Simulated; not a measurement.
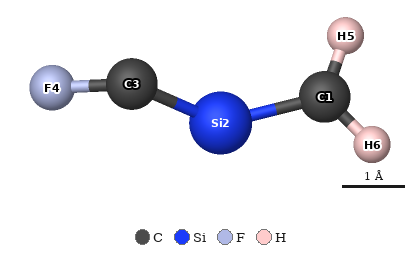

Figure 1. The structure as given in the input (ball-and-stick view, seen at a tilt; atoms are numbered from 1 in the order of the input).

**What a change does: single-point calculation on C$_{2}$H$_{2}$FSi**

System: C$_{2}$H$_{2}$FSi, charge −1.
Method of the first run: RKS PBE-D4/def2-TZVPPD.

The geometry comes from this level: PBE0-D4/def2-TZVPD. Text and figures count atoms from 1; the logs count them from 0 in places.

## Input, the first run
```yaml
crystal:
  periodic: [false, false, false]
  atoms:
    - {symbol: C, position_ang: [-0.856545, 1.007506, -0.352664]}
    - {symbol: Si, position_ang: [0.041665, -0.483069, -0.276910]}
    - {symbol: C, position_ang: [1.503078, -1.095037, 0.441801]}
    - {symbol: F, position_ang: [1.752931, -2.337463, 0.937681]}
    - {symbol: H, position_ang: [-1.098171, 1.599781, 0.525431]}
    - {symbol: H, position_ang: [-1.342937, 1.308271, -1.275340]}
basis:
  gaussian: {orbitals: "def2-TZVPPD.json"}
total_charge: -1
hamiltonian: {xc: pbe, dispersion: d4}
```

Command:
```bash
dft run in.yaml --threads 2 --pin off --events-out ev --progress --plain --max-ram 4352MiB
```

Hardware: 2 threads of Arm Neoverse V2, 23 GiB of memory available, shared host.

## Output (the first run)
```
Functional definition: PBE
  parameter kappa = 0.804
  parameter beta = 0.06672455060314922
  exchange = pbe_x(kappa = kappa, mu = beta*pi^2/3)
  correlation = pbe_c(beta = beta)
968 factors; their error is unknown
mean field evaluation 1: about -12670.9602 eV, gradient 9.5e1 eV
mean field evaluation 2: about -12461.9825 eV, gradient 2.3e2 eV
mean field evaluation 4: about -12649.0638 eV, gradient 1.2e2 eV
mean field evaluation 8: about -12690.3503 eV, gradient 3.6e-1 eV
mean field -12690.35047046 eV, -466.3617779609 hartree, gradient 1.3e-5 eV, S^2 0.000000; 0 other end points of the search recorded, 0 dependent functions left out
reference -12690.35052052 eV, -466.3617798005 hartree; 19, 19 occupied and 177, 177 virtual orbitals, 968 factors
Total energy: -12690.48085801 eV, -466.3665696151 hartree
```

The input of the second run differs as follows (lines with − go, lines with + come):
```diff
-    - {symbol: C, position_ang: [-0.856545, 1.007506, -0.352664]}
-    - {symbol: Si, position_ang: [0.041665, -0.483069, -0.276910]}
-    - {symbol: C, position_ang: [1.503078, -1.095037, 0.441801]}
-    - {symbol: F, position_ang: [1.752931, -2.337463, 0.937681]}
-    - {symbol: H, position_ang: [-1.098171, 1.599781, 0.525431]}
-    - {symbol: H, position_ang: [-1.342937, 1.308271, -1.275340]}
+    - {symbol: C, position_ang: [-0.686260, 1.460468, -0.229697]}
+    - {symbol: Si, position_ang: [0.062808, -0.018731, 0.279897]}
+    - {symbol: C, position_ang: [1.335554, -1.164670, 0.481075]}
+    - {symbol: F, position_ang: [2.188531, -3.453224, 1.358063]}
+    - {symbol: H, position_ang: [-1.752564, 1.543824, 0.029402]}
+    - {symbol: H, position_ang: [1.837628, -2.553976, 1.017984]}
```

Predict how the results change.

With the same method and basis, the second run lies 45.6 kcal/mol higher.

## Output (the second run)
```
Functional definition: PBE
  parameter kappa = 0.804
  parameter beta = 0.06672455060314922
  exchange = pbe_x(kappa = kappa, mu = beta*pi^2/3)
  correlation = pbe_c(beta = beta)
968 factors; their error is unknown
mean field evaluation 1: about -12667.9148 eV, gradient 8.9e1 eV
mean field evaluation 2: about -12551.9113 eV, gradient 1.7e2 eV
mean field evaluation 4: about -12638.6507 eV, gradient 1.2e2 eV
mean field evaluation 8: about -12688.3750 eV, gradient 3.0e0 eV
mean field evaluation 16: about -12688.4024 eV, gradient 1.3e-1 eV
mean field evaluation 32: about -12688.0854 eV, gradient 4.3e0 eV
mean field -12688.38400445 eV, -466.2895116678 hartree, gradient 2.0e-5 eV, S^2 0.000000; 4 other end points of the search recorded, 0 dependent functions left out
reference -12688.38405479 eV, -466.2895135179 hartree; 19, 19 occupied and 177, 177 virtual orbitals, 968 factors
Total energy: -12688.50313609 eV, -466.2938896750 hartree
```

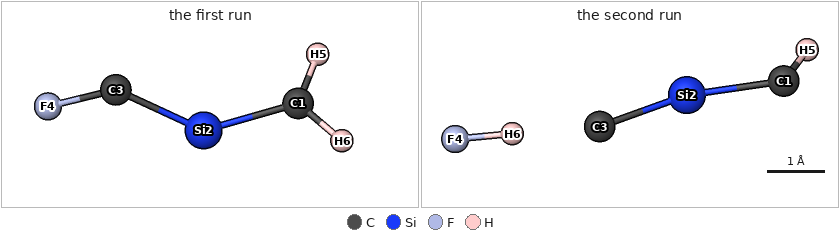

Figure 2. The two input geometries at one scale (ball-and-stick view, seen at a tilt). The largest move after the best rigid fit is that of H6, 4.42 Å. Largest moves by element: H 4.42 Å, C 1.31 Å, Si 1.29 Å, F 0.70 Å. Among the contacts that change: F4–H6 5.270 → 1.023 Å, C1–H6 1.086 → 4.903 Å, C3–F4 1.361 → 2.595 Å, Si2–C3 1.740 → 1.724 Å.

## The two runs side by side

| quantity | the first run | the second run |
| --- | --- | --- |
| outcome | converged | converged |
| total energy (hartree) | −466.366570 | −466.293890 |
| basis functions | 196 | 196 |
| wall time (shared host) | 2.9 s | 4 s |
